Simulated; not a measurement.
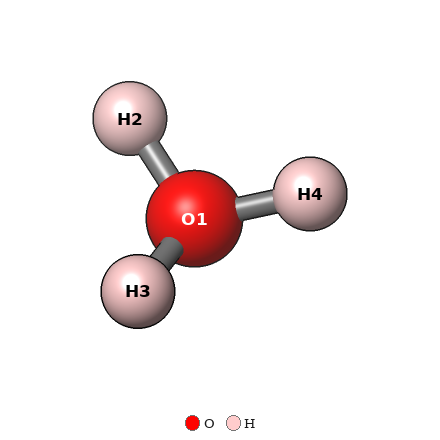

The atoms are numbered. State: charge +1, singlet. The geometry was computed by an optimisation with PBE0-D4/def2-TZVP. No frequency run is at hand to confirm it as a minimum.

Give these bond angles: H2–O1–H3.

| angle | degrees |
| --- | --- |
| H2–O1–H3 | 113.0 |

Run time: the PBE0-D4/def2-TZVP relaxation behind this (4 atoms in its input) took 0.8 s of wall time on 4 threads of Arm Neoverse V2. The host was shared with other jobs. The program was a development build.
